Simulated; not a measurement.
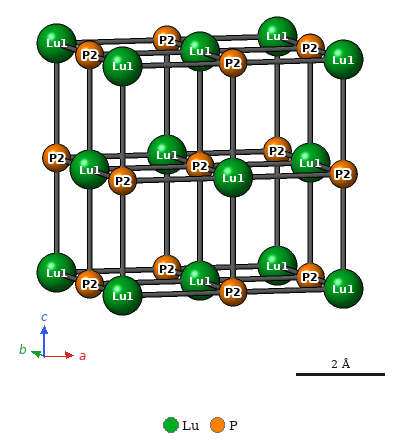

The input geometry (ball-and-stick view of the cell 4 times as large as that of the calculation, set on its symmetry axes, seen slightly off an axis; atoms are numbered from 1 in the order of the input). An atom can appear more than once, as a periodic image. Near neighbours in the periodic cell (some may lie outside the picture): Lu has 6 P at 2.65 Å; P has 6 Lu at 2.65 Å.

Geometry relaxation, with input and output: LuP (part 1 of 2)

- system: LuP (Fm-3m, 2 atoms in the cell)
- method: DFT, PBEsol, plane waves, PAW, no spin polarisation

The structure was built on a prototype by a generator; it need not be a known phase. Figures and captions count atoms from 1; the log counts them from 0 in places.

Output:
```
Warning: crystal.symmetry: narrowed to the stabiliser of the k-point mesh — unitary ops 48 → 12; excluded 36 operations that carry a point of the 14×14×14 mesh (shift [0.5, 0.5, 0.5]) off the mesh (the run samples exactly the mesh kpoints.mp_grid names, as under crystal.symmetry.detect: false, and its converged state has the mesh's symmetry, not the crystal's; ε∞, the Born charges and the force constants of a linear response (`dielectric:` by the response, `phonons.method: dfpt`) are averaged over those of the crystal's operations that the state keeps within a tolerance, where `mesh_tensors`, `unaveraged_element` or `gamma_mean_max_change_ev_ang2` stands beside them; a row that `dielectric.field_direction` solves alone is averaged likewise, with nothing beside; a Γ-centred mesh of equal divisions is mapped onto itself by every operation and keeps the whole group, as does a half-shifted one under kpoints.further_shifts: images)
Engine: dft, x86_64-unknown-linux-gnu
Pseudopotentials: kind: paw
Pseudopotential: Lu, paw, valence charge 25, recommended cutoff 420 eV (normal), Lu.paw
Pseudopotential: P, paw, valence charge 5, recommended cutoff 420 eV (normal), P.paw
Functional definition: PBEsol
  exchange = pbesol_x
  correlation = pbesol_c
Crystal: 2 atoms, lattice volume = 37.024 Å³
Basis set: ecut = 420 eV, 725 PW (Γ), exchange–correlation on 54×54×54 points (8 copies of the dense FFT grid, shifted against one another)
Bands: 19, of which v1, the nominal top of the filled ones, is band 15 counted from 1 (14 counted from 0)
Symmetry: 12 space group operations
k-points: 280 of 2744
Non-local potential: Lu, projectors of the file, l = 0: 3, l = 1: 2, l = 2: 2, l = 3: 3
Non-local potential: P, projectors of the file, l = 0: 2, l = 1: 2, l = 2: 2
PAW form: soft (Blöchl's): semilocal exchange-correlation on the pseudo side does not see the compensation charge
PAW frozen core: Lu, regenerated for the run's functional, and the local potential with it (the file was generated under x = pbe(κ = 0.804, μ = 0.2195149727645171), c = pbe(β = 0.06672455060314922))
PAW frozen core: P, regenerated for the run's functional, and the local potential with it (the file was generated under x = pbe(κ = 0.804, μ = 0.2195149727645171), c = pbe(β = 0.06672455060314922))
PAW one-centre angular grid: Lu, 590 points (default); XC on 64 Gauss nodes
PAW one-centre angular grid: P, 110 points (default); XC on 64 Gauss nodes
Initial density: superposition of atomic densities (neutral atoms: chi_scale 0, normalization atom), corrected by the library's trained network
Initial wavefunctions: pseudopotential atomic-orbital guess
Functional: x = pbesol(κ = 0.804, μ = 0.12345679012345678), c = pbesol(β = 0.046)
SCF iter   1: F=—  HF=-15354.655676 eV  |F-HF|=—  |Δ(HF+E_count)|=         —  Δρ=3.83e-3  dr2=7.99e-3  ethr=1.77e-3  ⟨swp⟩=5.6  Hψ=29816  notcnv=0
preconditioner: auto → Kerker (q_TF=auto, 2.634 Å⁻¹)  [metal: Δε(μ)=0.029 eV  Ē_g=13.060 eV  σ=0.100 eV  W_gap=0.07  n_scr=14 (ndim 8)  ℏωp=32.3 eV  f_vac=0.000  D(μ)=0.29/eV (n_scr^D=0)]
SCF iter   2: F=—  HF=-15354.652524 eV  |F-HF|=—  |Δ(HF+E_count)|=   3.15e-3  Δρ=2.11e-3  dr2=2.42e-3  ethr=2.66e-5  ⟨swp⟩=2.0  Hψ=11851  notcnv=0
SCF iter   3: F=—  HF=-15354.651967 eV  |F-HF|=—  |Δ(HF+E_count)|=   5.57e-4  Δρ=3.92e-4  dr2=4.08e-5  ethr=8.06e-6  ⟨swp⟩=2.0  Hψ=8407  notcnv=0
SCF iter   4: F=—  HF=-15354.651919 eV  |F-HF|=—  |Δ(HF+E_count)|=   4.76e-5  Δρ=2.90e-4  dr2=1.69e-5  ethr=1.36e-7  ⟨swp⟩=3.1  Hψ=11748  notcnv=0
SCF iter   5: F=—  HF=-15354.651912 eV  |F-HF|=—  |Δ(HF+E_count)|=   7.88e-6  Δρ=1.04e-4  dr2=2.33e-6  ethr=5.63e-8  ⟨swp⟩=3.0  Hψ=11421  notcnv=0
SCF iter   6: F=—  HF=-15354.651911 eV  |F-HF|=—  |Δ(HF+E_count)|=   1.30e-7  Δρ=2.45e-5  dr2=1.31e-7  ethr=7.76e-9  ⟨swp⟩=2.6  Hψ=9854  notcnv=0
SCF iter   7: F=-15354.651911 eV  HF=-15354.651911 eV  |F-HF|=1.10e-8  |Δ(HF+E_count)|=   1.41e-8  Δρ=2.79e-6  dr2=1.48e-9  ethr=3.33e-10  ⟨swp⟩=10.9  Hψ=46627  notcnv=0
SCF 1 converged in 7 iterations: F = -15354.651911 eV  dr2 = 1.48e-9
  Residual-converged pass: ⟨swp⟩=1.0  Hψ=6450  notcnv=0  max |occ|·‖R‖ = 7.1e-9 eV (tolerance 1.0e-8 eV)  dr2=1.48e-9  dr2_onsite=2.22e-8  max |Δocc| = 2.8e-11
  greatest PAW one-centre occupation: 0.998 electrons in one spin orbital (limit 2), on the Lu atom at site 0 (counted from 0), in its partial waves of l = 0
relax step   1: F+E_penalty+E_count = -15354.65191144 eV  Δ(F+E_penalty+E_count) = +0.000e0 eV  max|allowed force component| = 1.413e-30 eV/Å  Δτ_max = 0.0000 Å  P = +9.674 GPa  Ω = 37.024 Å³  (7 SCF iters, dr2 threshold 1.00e-7 eV, accepted)
Crystal: 2 atoms, lattice volume = 42.022 Å³
Basis set: ecut = 420 eV, 869 PW (Γ), exchange–correlation on 54×54×54 points (8 copies of the dense FFT grid, shifted against one another)
Initial density: handed on by an earlier stage of this run
Initial wavefunctions: those handed on with the density
iter 1 solved again at ethr=3.26e-5 eV; its pass at ethr=3.10e-3 eV (dr2=9.79e-3 eV) is discarded
SCF iter   1: F=—  HF=-15354.732140 eV  |F-HF|=—  |Δ(HF+E_count)|=         —  Δρ=6.88e-3  dr2=9.45e-3  ethr=3.26e-5  ⟨swp⟩=2.9  Hψ=54186  notcnv=0
preconditioner: auto → Kerker (q_TF=auto, 2.579 Å⁻¹)  [metal: Δε(μ)=0.068 eV  Ē_g=12.987 eV  σ=0.100 eV  W_gap=0.17  n_scr=14 (ndim 8)  ℏωp=30.3 eV  f_vac=0.000  D(μ)=0.24/eV (n_scr^D=0)]
SCF iter   2: F=—  HF=-15354.729036 eV  |F-HF|=—  |Δ(HF+E_count)|=   3.10e-3  Δρ=2.30e-3  dr2=3.25e-3  ethr=3.15e-5  ⟨swp⟩=3.0  Hψ=11509  notcnv=0
SCF iter   3: F=—  HF=-15354.727316 eV  |F-HF|=—  |Δ(HF+E_count)|=   1.72e-3  Δρ=2.44e-3  dr2=1.79e-3  ethr=1.08e-5  ⟨swp⟩=3.5  Hψ=15364  notcnv=0
SCF iter   4: F=—  HF=-15354.726675 eV  |F-HF|=—  |Δ(HF+E_count)|=   6.41e-4  Δρ=7.03e-4  dr2=2.72e-4  ethr=5.97e-6  ⟨swp⟩=2.5  Hψ=9773  notcnv=0
SCF iter   5: F=—  HF=-15354.726598 eV  |F-HF|=—  |Δ(HF+E_count)|=   7.67e-5  Δρ=1.41e-4  dr2=7.26e-6  ethr=9.07e-7  ⟨swp⟩=2.5  Hψ=10581  notcnv=0
SCF iter   6: F=—  HF=-15354.726602 eV  |F-HF|=—  |Δ(HF+E_count)|=   3.40e-6  Δρ=3.80e-5  dr2=6.14e-7  ethr=2.42e-8  ⟨swp⟩=3.3  Hψ=12709  notcnv=0
SCF iter   7: F=-15354.726601 eV  HF=-15354.726601 eV  |F-HF|=3.33e-8  |Δ(HF+E_count)|=   6.39e-7  Δρ=1.18e-5  dr2=4.48e-8  ethr=6.67e-10  ⟨swp⟩=14.0  Hψ=62231  notcnv=0
SCF 2 converged in 7 iterations: F = -15354.726601 eV  dr2 = 4.48e-8
relax step   2: F+E_penalty+E_count = -15354.72660122 eV  Δ(F+E_penalty+E_count) = -7.469e-2 eV  max|allowed force component| = 1.052e-30 eV/Å  Δτ_max = 0.0000 Å  P = -3.512 GPa  Ω = 42.022 Å³  energy of the carried Pulay correction = -1.666e-3 eV  (7 SCF iters, dr2 threshold 2.00e-7 eV, accepted)
Crystal: 2 atoms, lattice volume = 40.564 Å³
Basis set: ecut = 420 eV, 821 PW (Γ), exchange–correlation on 54×54×54 points (8 copies of the dense FFT grid, shifted against one another)
iter 1 solved again at ethr=1.73e-6 eV; its pass at ethr=3.10e-3 eV (dr2=5.20e-4 eV) is discarded
SCF iter   1: F=—  HF=-15354.745690 eV  |F-HF|=—  |Δ(HF+E_count)|=         —  Δρ=1.69e-3  dr2=5.81e-4  ethr=1.73e-6  ⟨swp⟩=5.1  Hψ=52557  notcnv=0
preconditioner: auto → Kerker (q_TF=auto, 2.595 Å⁻¹)  [metal: Δε(μ)=0.048 eV  Ē_g=12.919 eV  σ=0.100 eV  W_gap=0.12  n_scr=14 (ndim 8)  ℏωp=30.9 eV  f_vac=0.000  D(μ)=0.26/eV (n_scr^D=0)]
SCF iter   2: F=—  HF=-15354.745495 eV  |F-HF|=—  |Δ(HF+E_count)|=   1.95e-4  Δρ=6.61e-4  dr2=2.61e-4  ethr=1.73e-6  ⟨swp⟩=3.0  Hψ=11317  notcnv=0
SCF iter   3: F=—  HF=-15354.745394 eV  |F-HF|=—  |Δ(HF+E_count)|=   1.01e-4  Δρ=6.33e-4  dr2=1.26e-4  ethr=8.70e-7  ⟨swp⟩=3.9  Hψ=13276  notcnv=0
SCF iter   4: F=—  HF=-15354.745350 eV  |F-HF|=—  |Δ(HF+E_count)|=   4.40e-5  Δρ=2.48e-4  dr2=2.63e-5  ethr=4.20e-7  ⟨swp⟩=2.5  Hψ=9653  notcnv=0
SCF iter   5: F=—  HF=-15354.745342 eV  |F-HF|=—  |Δ(HF+E_count)|=   8.48e-6  Δρ=4.80e-5  dr2=1.12e-6  ethr=8.76e-8  ⟨swp⟩=2.4  Hψ=9802  notcnv=0
SCF iter   6: F=-15354.745341 eV  HF=-15354.745341 eV  |F-HF|=1.01e-9  |Δ(HF+E_count)|=   1.47e-7  Δρ=8.00e-6  dr2=2.08e-8  ethr=6.67e-10  ⟨swp⟩=11.4  Hψ=59688  notcnv=0
SCF 3 converged in 6 iterations: F = -15354.745341 eV  dr2 = 2.08e-8
relax step   3: F+E_penalty+E_count = -15354.74534145 eV  Δ(F+E_penalty+E_count) = -1.874e-2 eV  max|allowed force component| = 1.052e-30 eV/Å  Δτ_max = 0.0000 Å  P = -0.417 GPa  Ω = 40.564 Å³  energy of the carried Pulay correction = -1.202e-3 eV  (6 SCF iters, dr2 threshold 2.00e-7 eV, accepted)
Crystal: 2 atoms, lattice volume = 40.375 Å³
Basis set: ecut = 420 eV, 749 PW (Γ), exchange–correlation on 54×54×54 points (8 copies of the dense FFT grid, shifted against one another)
iter 1 solved again at ethr=5.81e-8 eV; its pass at ethr=3.10e-3 eV (dr2=1.74e-5 eV) is discarded
SCF iter   1: F=—  HF=-15354.745642 eV  |F-HF|=—  |Δ(HF+E_count)|=         —  Δρ=2.40e-4  dr2=1.14e-5  ethr=5.81e-8  ⟨swp⟩=4.9  Hψ=46594  notcnv=0
preconditioner: auto → Kerker (q_TF=auto, 2.597 Å⁻¹)  [metal: Δε(μ)=0.043 eV  Ē_g=12.939 eV  σ=0.100 eV  W_gap=0.11  n_scr=14 (ndim 8)  ℏωp=30.9 eV  f_vac=0.000  D(μ)=0.26/eV (n_scr^D=0)]
SCF iter   2: F=—  HF=-15354.745639 eV  |F-HF|=—  |Δ(HF+E_count)|=   2.80e-6  Δρ=8.89e-5  dr2=4.66e-6  ethr=3.79e-8  ⟨swp⟩=3.0  Hψ=11332  notcnv=0
SCF iter   3: F=—  HF=-15354.745637 eV  |F-HF|=—  |Δ(HF+E_count)|=   2.00e-6  Δρ=8.81e-5  dr2=2.41e-6  ethr=1.55e-8  ⟨swp⟩=3.9  Hψ=13409  notcnv=0
SCF iter   4: F=—  HF=-15354.745636 eV  |F-HF|=—  |Δ(HF+E_count)|=   8.37e-7  Δρ=3.04e-5  dr2=4.36e-7  ethr=8.02e-9  ⟨swp⟩=2.3  Hψ=9538  notcnv=0
SCF iter   5: F=-15354.745636 eV  HF=-15354.745636 eV  |F-HF|=8.51e-9  |Δ(HF+E_count)|=   1.31e-7  Δρ=6.49e-6  dr2=1.90e-8  ethr=6.67e-10  ⟨swp⟩=13.2  Hψ=54348  notcnv=0
SCF 4 converged in 5 iterations: F = -15354.745636 eV  dr2 = 1.90e-8
  Residual-converged pass: ⟨swp⟩=1.0  Hψ=6449  notcnv=0  max |occ|·‖R‖ = 7.1e-9 eV (tolerance 1.0e-8 eV)  dr2=1.90e-8  dr2_onsite=1.23e-8  max |Δocc| = 4.4e-11
relax step   4: F+E_penalty+E_count = -15354.74563622 eV  Δ(F+E_penalty+E_count) = -2.948e-4 eV  max|allowed force component| = 4.207e-30 eV/Å  Δτ_max = 0.0000 Å  P = +0.023 GPa  Ω = 40.375 Å³  energy of the carried Pulay correction = -1.141e-3 eV  (5 SCF iters, dr2 threshold 2.00e-7 eV, accepted)
Initial wavefunctions: pseudopotential atomic-orbital guess (no wavefunctions were taken with the density)
iter 1 solved again at ethr=1.65e-8 eV; its pass at ethr=3.10e-3 eV (dr2=4.94e-6 eV) is discarded
SCF iter   1: F=—  HF=-15354.747093 eV  |F-HF|=—  |Δ(HF+E_count)|=         —  Δρ=1.69e-4  dr2=8.69e-7  ethr=1.65e-8  ⟨swp⟩=5.6  Hψ=57030  notcnv=0
preconditioner: auto → Kerker (q_TF=auto, 2.597 Å⁻¹)  [metal: Δε(μ)=0.044 eV  Ē_g=12.942 eV  σ=0.100 eV  W_gap=0.11  n_scr=14 (ndim 8)  ℏωp=30.9 eV  f_vac=0.000  D(μ)=0.26/eV (n_scr^D=0)]
SCF iter   2: F=—  HF=-15354.747099 eV  |F-HF|=—  |Δ(HF+E_count)|=   5.82e-6  Δρ=1.09e-4  dr2=1.66e-6  ethr=2.90e-9  ⟨swp⟩=3.2  Hψ=13010  notcnv=0
SCF iter   3: F=—  HF=-15354.747099 eV  |F-HF|=—  |Δ(HF+E_count)|=   6.67e-9  Δρ=7.08e-5  dr2=3.07e-7  ethr=2.90e-9  ⟨swp⟩=3.1  Hψ=11220  notcnv=0
SCF iter   4: F=—  HF=-15354.747100 eV  |F-HF|=—  |Δ(HF+E_count)|=   9.47e-7  Δρ=6.74e-6  dr2=7.24e-9  ethr=1.02e-9  ⟨swp⟩=2.0  Hψ=9208  notcnv=0
SCF iter   5: F=—  HF=-15354.747100 eV  |F-HF|=—  |Δ(HF+E_count)|=   1.20e-8  Δρ=2.55e-6  dr2=7.72e-10  ethr=2.41e-11  ⟨swp⟩=3.0  Hψ=10907  notcnv=0
SCF iter   6: F=—  HF=-15354.747100 eV  |F-HF|=—  |Δ(HF+E_count)|=  3.42e-10  Δρ=5.62e-7  dr2=6.96e-11  ethr=2.57e-12  ⟨swp⟩=3.1  Hψ=11841  notcnv=0
SCF iter   7: F=-15354.747100 eV  HF=-15354.747100 eV  |F-HF|=7.28e-12  |Δ(HF+E_count)|=  3.64e-12  Δρ=1.74e-7  dr2=8.02e-12  ethr=1.00e-12  ⟨swp⟩=9.1  Hψ=38781  notcnv=0
SCF 5 converged in 7 iterations: F = -15354.747100 eV  dr2 = 8.02e-12
relax step   5: F+E_penalty+E_count = -15354.74709985 eV  Δ(F+E_penalty+E_count) = -1.464e-3 eV  max|allowed force component| = 4.207e-30 eV/Å  Δτ_max = 0.0000 Å  P = +0.056 GPa  Ω = 40.375 Å³  stress off target by 6.02e-2 GPa  SCF on the basis re-selected at this cell (its energy is not comparable with the rows above)  (7 SCF iters)
basis re-selected at this cell: Δ(F+E_penalty+E_count) = -1.464e-3 eV, ΔP = +0.033 GPa vs the last step (what re-selecting the basis moved, of the pressure what is left beyond the Pulay correction that the steps carried, after the strain that the cell walked since its last selection, with what the two solves' SCF thresholds leave and, on support functions, any second-order correction that the steps lacked; it is no measure of the basis error at this ecutwfc). This SCF's stress stands 6.02e-2 GPa from its target on what of the cell is left free (relax.cell.stress_tol is 5.00e-2 GPa) and its largest allowed force component is 4.21e-30 eV/Å (relax.f_tol is 5.00e-3 eV/Å): not within both, so this SCF does not close the relaxation
Crystal: 2 atoms, lattice volume = 40.398 Å³
iter 1 solved again at ethr=6.92e-10 eV; its pass at ethr=3.10e-3 eV (dr2=2.07e-7 eV) is discarded
SCF iter   1: F=—  HF=-15354.747096 eV  |F-HF|=—  |Δ(HF+E_count)|=         —  Δρ=2.93e-5  dr2=1.67e-7  ethr=6.92e-10  ⟨swp⟩=3.5  Hψ=40181  notcnv=0
preconditioner: auto → Kerker (q_TF=auto, 2.596 Å⁻¹)  [metal: Δε(μ)=0.045 eV  Ē_g=12.942 eV  σ=0.100 eV  W_gap=0.11  n_scr=14 (ndim 8)  ℏωp=30.9 eV  f_vac=0.000  D(μ)=0.26/eV (n_scr^D=0)]
SCF iter   2: F=—  HF=-15354.747097 eV  |F-HF|=—  |Δ(HF+E_count)|=   9.28e-7  Δρ=1.11e-5  dr2=6.70e-8  ethr=5.57e-10  ⟨swp⟩=3.6  Hψ=11873  notcnv=0
SCF iter   3: F=—  HF=-15354.747097 eV  |F-HF|=—  |Δ(HF+E_count)|=   2.82e-8  Δρ=1.07e-5  dr2=3.40e-8  ethr=2.23e-10  ⟨swp⟩=3.0  Hψ=11531  notcnv=0
SCF iter   4: F=-15354.747097 eV  HF=-15354.747097 eV  |F-HF|=3.10e-9  |Δ(HF+E_count)|=   1.15e-8  Δρ=3.90e-6  dr2=6.77e-9  ethr=3.02e-11  ⟨swp⟩=8.6  Hψ=45988  notcnv=0
SCF 6 converged in 4 iterations: F = -15354.747097 eV  dr2 = 6.77e-9
relax step   6: F+E_penalty+E_count = -15354.74709727 eV  Δ(F+E_penalty+E_count) = +2.579e-6 eV  max|allowed force component| = 1.104e-29 eV/Å  Δτ_max = 0.0000 Å  P = +0.002 GPa  Ω = 40.398 Å³  energy of the carried Pulay correction = -6.873e-6 eV  (4 SCF iters, dr2 threshold 9.07e-9 eV, accepted)
iter 1 solved again at ethr=1.37e-8 eV; its pass at ethr=3.10e-3 eV (dr2=4.12e-6 eV) is discarded
SCF iter   1: F=—  HF=-15354.747103 eV  |F-HF|=—  |Δ(HF+E_count)|=         —  Δρ=3.94e-6  dr2=7.16e-9  ethr=1.37e-8  ⟨swp⟩=5.7  Hψ=57212  notcnv=0
SCF iter   2: F=—  HF=-15354.747104 eV  |F-HF|=—  |Δ(HF+E_count)|=   1.32e-6  Δρ=2.70e-6  dr2=3.42e-9  ethr=2.39e-11  ⟨swp⟩=3.5  Hψ=13785  notcnv=0
SCF iter   3: F=—  HF=-15354.747104 eV  |F-HF|=—  |Δ(HF+E_count)|=  7.97e-10  Δρ=7.76e-7  dr2=1.81e-10  ethr=1.14e-11  ⟨swp⟩=2.0  Hψ=6516  notcnv=0
SCF iter   4: F=-15354.747104 eV  HF=-15354.747104 eV  |F-HF|=1.82e-11  |Δ(HF+E_count)|=  1.82e-11  Δρ=2.99e-7  dr2=1.42e-11  ethr=1.00e-12  ⟨swp⟩=9.1  Hψ=46017  notcnv=0
SCF 7 converged in 4 iterations: F = -15354.747104 eV  dr2 = 1.42e-11
relax step   7: F+E_penalty+E_count = -15354.74710440 eV  Δ(F+E_penalty+E_count) = -7.126e-6 eV  max|allowed force component| = 3.155e-30 eV/Å  Δτ_max = 0.0000 Å  P = +0.002 GPa  Ω = 40.398 Å³  stress off target by 2.12e-3 GPa  SCF on the basis re-selected at this cell (its energy is not comparable with the rows above)  (4 SCF iters)
```

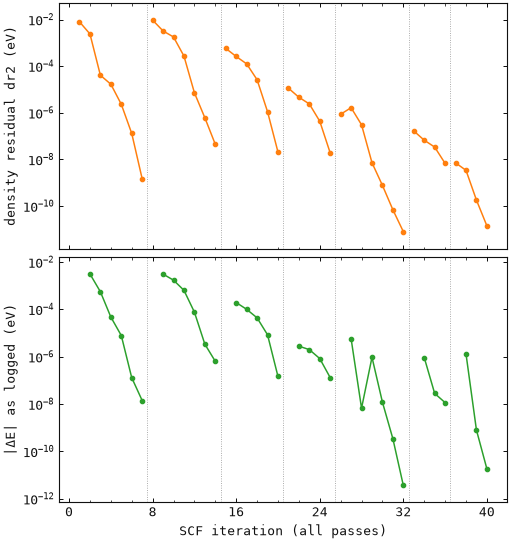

Convergence of the self-consistent field: density residual dr2 and size of the energy change against the SCF iteration. The dotted lines part the SCF passes of the relaxation: geometry steps, rejected trials and re-solves on a re-selected basis. The 7 passes take 4 to 7 iterations each, 40 in all.

Timing: the run behind this (2 atoms in its input) took 29 s of wall time on one thread of AMD EPYC 9R45 (Zen 5), with a peak memory of 0.56 GiB. The command was `dft run input.yaml --threads 1 --pin off --max-ram 2048MiB --backend cpu --events-out ev --progress --plain --runs-dir out`. The host was shared, and the program was a development build.
